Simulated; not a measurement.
**NH3 on Pd(100), bridge start, 2x2 cell: work function, bands and core levels**

Wanted: core-level shifts and unfolded surface bands for NH3 on Pd(100), bridge start, 2x2 cell. Spin–orbit coupling is left out of the bands throughout.

Main program and level: unnamed code; DFT, PBE, plane-wave PAW, scalar-relativistic; PAW set soft_1.

## 1. The structure

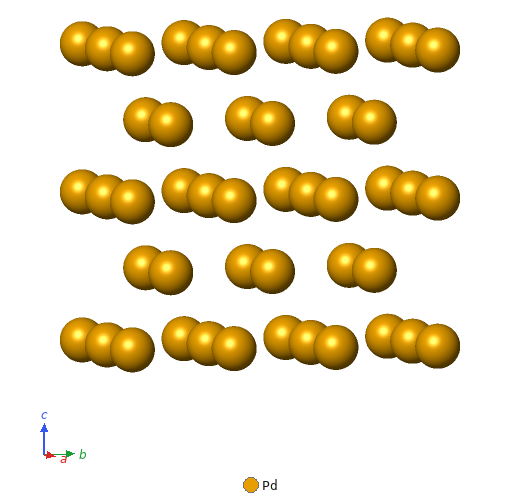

The cell as given, from the side, with the c axis up (palladium orange). 2×3×1 cells are drawn. Some periodic images of atoms are drawn too.

The cell holds 5 atoms: 5 Pd. Its edges and angles: a = 2.786 Å, b = 2.786 Å, c = 22.880 Å, α = 90.0°, β = 90.0°, γ = 90.0°. It derives from Pd. Vacuum lies along c.

## 2. The clean face

The clean face is the reference for what the added atoms change.

The input, input.yaml:

```yaml
crystal:
  lattice:
    - [2.7860007179, 0.0, 0.0]
    - [0.0, 2.7860007179, 0.0]
    - [0.0, 0.0, 22.88]
  atoms:
    - { symbol: Pd, position: [0.0, 0.0, 0.672202797] }
    - { symbol: Pd, position: [0.5, 0.5, 0.586101399] }
    - { symbol: Pd, position: [0.0, 0.0, 0.5] }
    - { symbol: Pd, position: [0.5, 0.5, 0.413898601] }
    - { symbol: Pd, position: [0.0, 0.0, 0.327797203] }
kpoints:
  mp_grid: { grid: [14, 14, 1] }
scf:
  occupations: { method: fermi_dirac, width: 0.05 }
  n_extra_bands: 12
hamiltonian:
  xc: pbe
  pseudopotentials: { kind: paw, paw: { folder: soft_1 } }
output:
  forces: true
  write_potential: true
  volumetric_format: []
  dos:
    projected: true
    de: 0.05
    e_range: [-30, 12]
    method: { smearing: { sigma: 0.1, scheme: gaussian } }
efield:
  axis: 3
  dipole_correction: true
relax:
  f_tol: 0.03
  max_steps: 50
  constraints: [{ sites: [2, 3, 4] }]
```

Command:

```
$ dft run input.yaml --threads 8 --pin off --max-ram 40960MiB --backend cuda --events-out ev --progress --plain --runs-dir out
```

Numbers of over 12 decimals in the logs are rounded to 6 here.

What it wrote:

```text
The last accepted step is kept in <dir> (removed where the run ends without a failure and the disk answers)
scf.n_extra_bands = 12 over 45 filled bands (N_el = 90.0): the run solves 57 bands
Engine: dft, aarch64-unknown-linux-gnu
Pseudopotentials: kind: paw
Pseudopotential: Pd, paw, valence charge 18, recommended cutoff 420 eV (normal), soft_1/Pd.paw
Functional definition: PBE
  parameter kappa = 0.804
  parameter beta = 0.066725
  exchange = pbe_x(kappa = kappa, mu = beta*pi^2/3)
  correlation = pbe_c(beta = beta)
[...]
Crystal: 5 atoms, lattice volume = 177.590 Å³
Basis set: ecut = 420 eV, 3537 PW (Γ), exchange–correlation on 40×40×320 points (8 copies of the dense FFT grid, shifted against one another)
Bands: 57, of which v1, the nominal top of the filled ones, is band 45 counted from 1 (44 counted from 0)
Symmetry: 8 space group operations
k-points: 36 of 196
Non-local potential: Pd, projectors of the file, l = 0: 2, l = 1: 2, l = 2: 2, l = 3: 1
PAW form: soft (Blöchl's): semilocal exchange-correlation on the pseudo side does not see the compensation charge
PAW one-centre angular grid: Pd, 590 points (default); XC on 64 Gauss nodes
Initial density: superposition of atomic densities (neutral atoms: chi_scale 0, normalization atom)
Initial wavefunctions: pseudopotential atomic-orbital guess
[...]
Functional: x = pbe(κ = 0.804, μ = 0.219515), c = pbe(β = 0.066725)
SCF iter   1: F=—  HF=-34867.894326 eV  |F-HF|=—  |Δ(HF+E_count)|=         —  Δρ=1.05e-1  dr2=2.79e1  ethr=3.10e-3  p=-0.000 e·Å  D=-7.60e-14 V/Å  ΔV_dip=0.00 eV  dr2_dipole=2.83e-7  V_vac-E_F(+/−)=2.66/2.66 eV  ⟨swp⟩=7.1  Hψ=8502  notcnv=0  defer=38
efield: sawtooth ramp at fractional position 0.9500 (placed from the atoms, in the widest stretch of the axis that holds none; the zero of the levels goes with the place), width 0.1000; the density the first Hamiltonian is built on has a dipole p = -0.000 e·Å; the dipole correction subtracts the counter field D = -7.60e-14 V/Å, which shifts the + side's vacuum level by +0.00 eV against the − side's; the planar-averaged density in the ramp window peaks in size at 4.8e-7 e/Å³
preconditioner: auto → LDOS  [metal: Δε(μ)=0.004 eV  Ē_g=7.221 eV  σ=0.050 eV  W_gap=0.02  n_scr=44 (ndim 8)  ℏωp=19.7 eV  f_vac=0.529  D(μ)=11.05/eV (n_scr^D=128)  β→1.0]
SCF iter   2: F=—  HF=-34868.287306 eV  |F-HF|=—  |Δ(HF+E_count)|=   3.93e-1  Δρ=1.12e-1  dr2=2.16e1  ethr=3.10e-3  p=-0.000 e·Å  D=-1.07e-4 V/Å  ΔV_dip=0.00 eV  dr2_dipole=1.55e-6  V_vac-E_F(+/−)=4.69/4.68 eV  ⟨swp⟩=3.2  Hψ=5477  notcnv=0  defer=144
[...]
SCF iter  10: F=-34863.078221 eV  HF=-34863.078226 eV  |F-HF|=5.70e-6  |Δ(HF+E_count)|=   4.06e-7  Δρ=4.58e-5  dr2=6.89e-6  ethr=2.50e-8  p=-0.000 e·Å  D=-3.57e-7 V/Å  ΔV_dip=0.00 eV  dr2_dipole=2.04e-11  V_vac-E_F(+/−)=5.08/5.08 eV  ⟨swp⟩=12.4  Hψ=15814  notcnv=0
SCF 1 converged in 10 iterations: F = -34863.078221 eV  dr2 = 6.89e-6
  Residual-converged pass: ⟨swp⟩=1.0  Hψ=2197  notcnv=0  max |occ|·‖R‖ = 7.1e-9 eV (tolerance 1.0e-8 eV)  dr2=6.89e-6  dr2_onsite=1.65e-7  max |Δocc| = 7.7e-11
  greatest PAW one-centre occupation: 0.999 electrons in one spin orbital (limit 2), on the Pd atom at site 4 (counted from 0), in its partial waves of l = 0
relax step   1: F+E_penalty+E_count = -34863.07822063 eV  Δ(F+E_penalty+E_count) = +0.000e0 eV  max|allowed force component| = 1.241e-1 eV/Å  Δτ_max = 0.0000 Å  (10 SCF iters, dr2 threshold 2.25e-5 eV, accepted)
[...]
iter 1 solved again at ethr=2.60e-4 eV; its pass at ethr=3.10e-3 eV (dr2=2.34e-1 eV) is discarded
SCF iter   1: F=—  HF=-34863.082792 eV  |F-HF|=—  |Δ(HF+E_count)|=         —  Δρ=4.00e-3  dr2=2.16e-1  ethr=2.60e-4  p=0.000 e·Å  D=9.30e-8 V/Å  ΔV_dip=-0.00 eV  dr2_dipole=8.68e-2  V_vac-E_F(+/−)=5.07/5.07 eV  ⟨swp⟩=1.3  Hψ=5719  notcnv=0  defer=153
efield: sawtooth ramp at fractional position 0.9500 (handed on by an earlier solve), width 0.1000; the density the first Hamiltonian is built on has a dipole p = 0.000 e·Å; the dipole correction subtracts the counter field D = 9.30e-8 V/Å, which shifts the + side's vacuum level by -0.00 eV against the − side's; the planar-averaged density in the ramp window peaks in size at 2.0e-6 e/Å³
[...]
SCF 2 converged in 8 iterations: F = -34863.079544 eV  dr2 = 7.47e-7
[...]
relax step   2: F+E_penalty+E_count = -34863.07954401 eV  Δ(F+E_penalty+E_count) = -1.323e-3 eV  max|allowed force component| = 6.302e-2 eV/Å  Δτ_max = 0.0454 Å  (8 SCF iters, dr2 threshold 9.62e-7 eV, accepted)
[...]
SCF 3 converged in 8 iterations: F = -34863.079955 eV  dr2 = 2.97e-8
[...]
relax step   3: F+E_penalty+E_count = -34863.07995536 eV  Δ(F+E_penalty+E_count) = -4.113e-4 eV  max|allowed force component| = 1.528e-3 eV/Å  Δτ_max = 0.0143 Å  (8 SCF iters, accepted)
[...]
SCF converged after 8 iterations
Free energy (F): -34863.079955 eV
Harris-Foulkes:  -34863.079955 eV  (|F-HF|=1.77e-9)
Internal energy: -34862.981588 eV  (E = F + TS)
E sigma→0 (E₀):  -34863.030772 eV
Entropy (-TS):   -0.098367 eV (-19.673 meV/atom)
Fermi energy:    5.167397 eV
Dipole field:    D = 0.000092 V/Å  (p = 0.000090 e·Å, saw-weighted, corrected)
Work function:   Φ+ = 5.0814 eV   Φ− = 5.0835 eV
Levels:          The Fermi level and band energies are counted from a zero that moves with the ramp; work functions are not
--- Per-component energies (eV) ---
  E_band       = -1971.260444
  E_kinetic    = 2240.320183
  E_local      = -129222.150243  (includes V_loc(G=0)·N_el)
  E_nonlocal   = 1855.465971
  E_hartree    = 63080.842696
  E_xc         = -688.841167
  E_vxc        = -870.603716  (∫ρ·V_xc dr)
  E_paw        = -19055.970705  (= ΣΔE_a)
  E_vpaw       = -2135.963219  (= ΣTr[D̂ρ^β])
  E_aug_tail   = 0.001187  (compensation charges beyond the density's cutoff)
  E_efield     = 0.000000  (sawtooth field / dipole correction)
  E_vefield    = 0.000058  (∫n·V_field dr)
  E_ewald      = 46927.350490
  E_smearing   = -0.098367  (= −TS)
  E_closure    = 0.000000  (closes the sum)
  Σ components = -34863.079955   (vs F -34863.079955, Δ=0.00e0)
--- Forces (eV/Å), atoms counted from 1 ---
  atom   1  Pd    -0.00000000     0.00000000     0.00150396
  atom   2  Pd    -0.00000000     0.00000000    -0.00152785
  atom   3  Pd    -0.00000000     0.00000000    -0.02053188
  atom   4  Pd     0.00000000     0.00000000    -0.10263622
  atom   5  Pd     0.00000000     0.00000000     0.12317922
  max |Σ_I F_I| component: 1.28e-5 eV/Å
--- Band table (eV; the first three rows and the last of 36) ---
  k-point 0: bands = [... 41 lower, 4.7363, 4.8564, 4.8564, 4.9305, 5.0768, 5.1608, 5.3130, 5.3130, ... 8 higher]
  k-point 1: bands = [... 41 lower, 4.5489, 4.6891, 4.8951, 4.9717, 5.0021, 5.1173, 5.3320, 5.3734, ... 8 higher]
  k-point 2: bands = [... 41 lower, 4.4145, 4.4715, 4.5977, 4.8881, 4.9071, 5.1560, 5.3226, 5.8973, ... 8 higher]
  k-point 35: bands = [... 41 lower, 5.4422, 5.4629, 5.7513, 5.7787, 9.3082, 9.3082, 11.1363, 11.1363, ... 8 higher]
--- Relaxed structure (3 steps of the walk, 3 accepted, 0 SCFs on fresh bases) ---
  F+E_penalty+E_count = -34863.07995536 eV   max|allowed force component| = 1.528e-3 eV/Å
  atoms:
    - { symbol: Pd, position: [0, 0.0, 0.670842] }
    - { symbol: Pd, position: [0.5, 0.5, 0.585926] }
    - { symbol: Pd, position: [0.0, 0.0, 0.5] }
    - { symbol: Pd, position: [0.5, 0.5, 0.413899] }
    - { symbol: Pd, position: [0.0, 0.0, 0.327797] }
```

Wall time 3.5 s (1 × NVIDIA GB200 with 8 threads of Arm Neoverse V2, shared host); peak memory 1.3 GiB; 9.2 s of CPU time.

Step by step:

| step | energy less that of the first step (eV) | largest force component (eV/Å) |
| --- | --- | --- |
| 1 | 0.0000 | 0.1241 |
| 2 | -0.0013 | 0.0630 |
| 3 | -0.0017 | 0.0015 |

The run keeps the 8 symmetry operations that it works with, so distortions that break them were not tested.

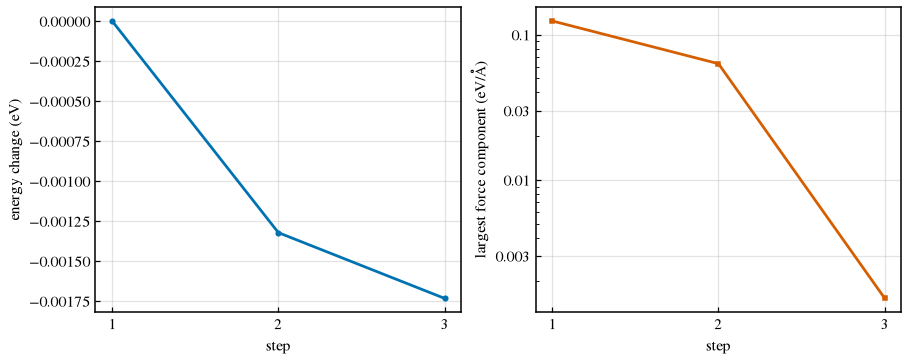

Energy and largest force along the relaxation.

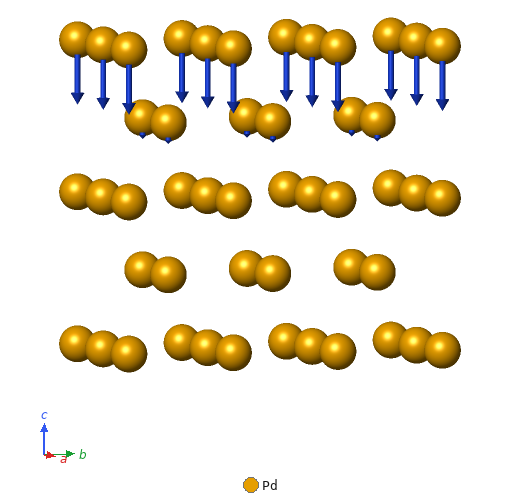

Displacements in the relaxation, exaggerated; the longest in the cell stands for 0.03 Å. 2×3×1 cells are drawn. Some periodic images of atoms are drawn too.

The atoms that moved most (Å):

| atom | dx | dy | dz | length |
| --- | --- | --- | --- | --- |
| Pd1 | 0.000 | 0.000 | -0.031 | 0.031 |

The relaxed structure:

```cif
data_structure
_symmetry_space_group_name_H-M 'P 1'
_symmetry_Int_Tables_number 1
_cell_length_a 2.7860
_cell_length_b 2.7860
_cell_length_c 22.8800
_cell_angle_alpha 90.000
_cell_angle_beta 90.000
_cell_angle_gamma 90.000
_cell_volume 177.59
loop_
_atom_site_label
_atom_site_type_symbol
_atom_site_fract_x
_atom_site_fract_y
_atom_site_fract_z
_atom_site_occupancy
Pd1 Pd 0.00000 0.00000 0.67084 1
Pd2 Pd 0.50000 0.50000 0.58593 1
Pd3 Pd 0.00000 0.00000 0.50000 1
Pd4 Pd 0.50000 0.50000 0.41390 1
Pd5 Pd 0.00000 0.00000 0.32780 1
```

Numbers from this step:

```
free energy                                    : -34863.0800 eV
energy at zero smearing                        : -34863.0308 eV
smearing term TS                               : 0.09837 eV
Fermi energy                                   : 5.167 eV
symmetry operations                            : 8
zero of energy                                 : Fermi level
share of occupied states in no projected shell : 0.0619 of the occupied states in the window
DOS at the Fermi level                         : 12.29 states/eV/cell
work function, upper face                      : 5.081 eV
work function, lower face                      : 5.084 eV
```

The DOS has structure finer than the step of the table below, so its rows give means over 1 eV, whole bins alone (the curve runs from -8.18 to 8.53 eV). Peaks (eV: height): total -2.4: 14.1, -1.8: 12.4, -1.1: 12.1, -0.2: 13.5; Pd 4d -2.4: 13.5, -1.8: 11.9, -1.1: 11.6, -0.2: 13.0; Pd 5p* 5.3: 2.70, 5.9: 3.19, 6.6: 2.96, 8.4: 3.92; Pd 5s -4.7: 0.0656, -4.3: 0.0560, -4.0: 0.0660.

* holds the states left over by the projection beside any projected weight of its own. DOS against E, zero at the Fermi level; means over each step; values in states/eV/cell:

| E (eV) | total | Pd 4d | Pd 5p* | Pd 5s |
| --- | --- | --- | --- | --- |
| -7 | 0.00748 | 1.0e-4 | 0.00738 | 2.7e-7 |
| -6 | 0.300 | 0.0222 | 0.278 | 1.1e-4 |
| -5 | 2.55 | 1.91 | 0.614 | 0.0211 |
| -4 | 8.97 | 8.37 | 0.560 | 0.0426 |
| -3 | 9.25 | 8.90 | 0.349 | 0.00791 |
| -2 | 11.2 | 10.7 | 0.494 | 0.00555 |
| -1 | 11.3 | 10.7 | 0.530 | 0.00544 |
| 0 | 9.05 | 8.31 | 0.739 | 0.00426 |
| 1 | 1.30 | 0.351 | 0.947 | 0.00210 |
| 2 | 1.48 | 0.177 | 1.30 | 0.00112 |
| 3 | 1.53 | 0.104 | 1.43 | 5.4e-4 |
| 4 | 1.43 | 0.0607 | 1.37 | 2.6e-4 |
| 5 | 1.79 | 0.0381 | 1.75 | 1.4e-4 |
| 6 | 2.22 | 0.0232 | 2.20 | 1.2e-4 |
| 7 | 2.06 | 0.0137 | 2.05 | 4.5e-5 |
| 8 | 2.97 | 0.0141 | 2.96 | 1.5e-4 |

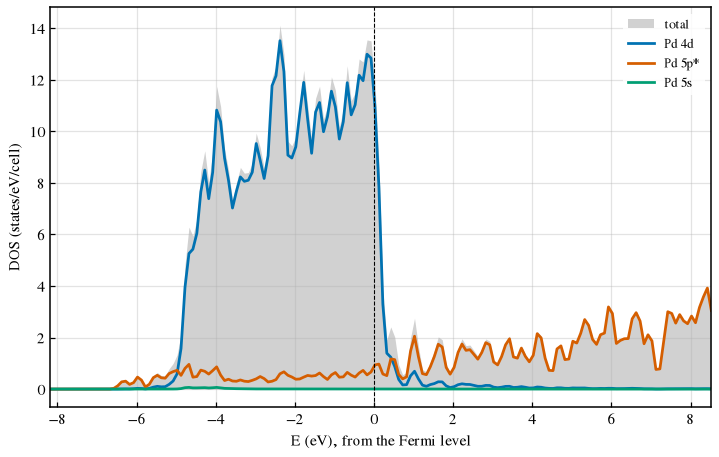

DOS, plotted against E.

The planar mean, electrostatic potential oscillates, so the rows of the table below give means over windows of 2 Å about each position, cut where the curve ends. Its maxima inside the range that stand out by 2 % of the span (Å: eV): 8.4: -0.795, 10.4: -0.961, 12.4: -1.02, 14.4: -1.21. Its minima: 7.4: -15.1, 9.4: -15.3, 11.4: -15.4, 13.4: -15.3, 15.3: -15.2.

From the Fermi level. The planar mean, electrostatic potential by z; means over each step:

| z (Å) | planar mean, electrostatic potential (eV) |
| --- | --- |
| 1.00 | 5.08 |
| 3.00 | 5.08 |
| 5.00 | 4.93 |
| 7.00 | -6.05 |
| 9.00 | -8.30 |
| 11.00 | -8.44 |
| 13.00 | -8.43 |
| 15.00 | -8.26 |
| 17.00 | 3.45 |
| 19.00 | 5.07 |
| 21.00 | 5.08 |

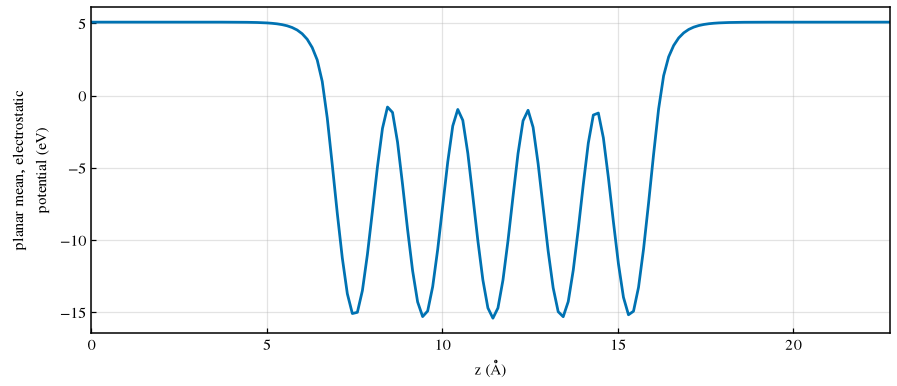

Planar mean, electrostatic potential against z.

Recipe: projected DOS times atomic cross section and asymmetry factor (unpolarised light, 90° from the beam), occupied states only, Fermi edge at 300 K, a Lorentzian width of 0.05 eV growing by 0.03 eV per eV of binding energy, and a resolution of 0.3 eV. Each atom is damped by exp[−depth/(λ cos θ)], θ = 30° from the normal, λ from the universal curve. Curves are cut 10 eV under the photon energy, above any shell that the free atom's threshold puts out of reach, or at the lower edge of the window: 8.2 eV at 21.2 eV, 8.2 eV at 60 eV, 8.2 eV at 1486.7 eV and 8.2 eV at 5950 eV. Matrix elements of the solid and inelastic losses aren't modelled, nor non-dipole terms, which matter above 3 keV.

How the area divides among the shells (%):

| shell | 21.2 eV | 60 eV | 1486.7 eV | 5950 eV |
| --- | --- | --- | --- | --- |
| Pd 4d | 99.8 | 100.0 | 99.7 | 98.9 |

Cross sections used, in Mb an electron:

| shell | 21.2 eV | 60 eV | 1486.7 eV | 5950 eV |
| --- | --- | --- | --- | --- |
| Pd 4d | 2.7 | 1.0 | 0.0016 | 1.9e-5 |

At the Fermi level the DOS is 12.29 states/eV a cell, and on the broadened curves Pd 4d holds 93 % of the total there.

[end of part 1 of 3]

[Logs are printed without paths, hosts, clocks, repeated set-up lines and the standing remarks that a program may print on its own settings, such as how far it seeks lower states.]

[Hosts, paths, dates, database ids (printed as entryN), source tags and the programs' standing remarks are cut or masked in the printed files.]

[Maps of the electrostatic potential energy from the program leave out the sawtooth potential of an applied field or a dipole correction, so their vacuum need not be flat; work functions include it.]
